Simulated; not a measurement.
# Monte Carlo simulation of the spins in one Mn layer on Rh(001)

One layer of Mn on Rh(001), with two substrate layers in the cell. Classical Heisenberg spins (768 of them), simulated by Monte Carlo with exchange couplings computed with PBE.

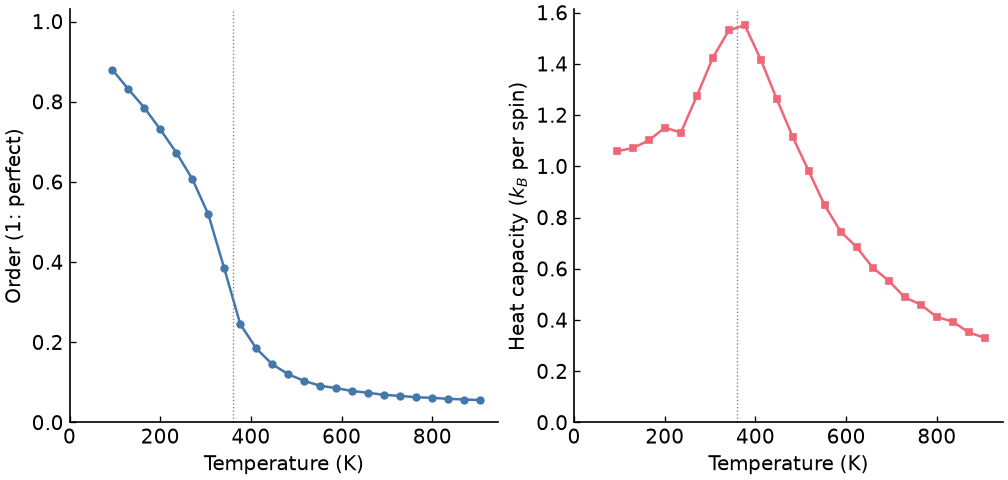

The heat capacity peaks near 360 K, where the antiferromagnetic order breaks down; the grid of temperatures makes this uncertain by some 35 K. Mean-field theory with the same couplings puts the transition at 783 K, about 120 % higher, because it leaves out the fluctuations of neighbouring spins. Couplings and temperature belong to the order that was computed; the real material may order differently. Above the peak a little order remains because the simulated piece of crystal is finite, and the scatter of the points is statistical. Towards low temperature the heat capacity tends to one k_B per spin, not to zero: the spins are classical vectors. An easy axis is included, which keeps the order of thin layers alive above zero temperature.

This is a model film: the layers stand at the distances of touching spheres on the lattice of the substrate and weren't relaxed.

The run (SCF, exchange couplings and bands, from a saved state, PBE, spin-polarised, MnRh2, 6 atoms, k-mesh 7×14×1, cutoff 420 eV) took 7.2 min on 4 threads of Intel Xeon Platinum 8259CL at 2.50GHz (Skylake/Cascade Lake), shared host. The earlier runs whose files it reads are not counted.
